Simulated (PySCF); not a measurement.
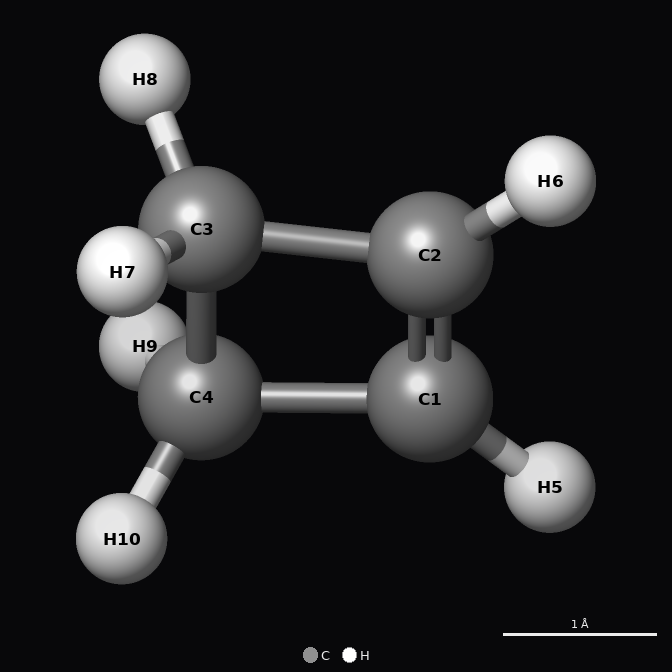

Numbered structure. The geometry was computed by an optimisation with PBE0-D3(BJ)/def2-SVP. No frequency run is at hand to confirm it as a minimum.

Give the bond lengths.

| bond | length (Å) | order |
| --- | --- | --- |
| C1–C2 | 1.342 | double |
| C1–C4 | 1.509 | single |
| C1–H5 | 1.094 | single |
| C2–C3 | 1.509 | single |
| C2–H6 | 1.094 | single |
| C3–C4 | 1.559 | single |
| C3–H7 | 1.103 | single |
| C3–H8 | 1.103 | single |
| C4–H9 | 1.103 | single |
| C4–H10 | 1.103 | single |

Cost: the PBE0-D3(BJ)/def2-SVP geometry optimisation behind this (10 atoms in its input) took 6 s on one thread of Arm Neoverse V1, with a peak memory of 0.35 GiB. The host was shared with other jobs.
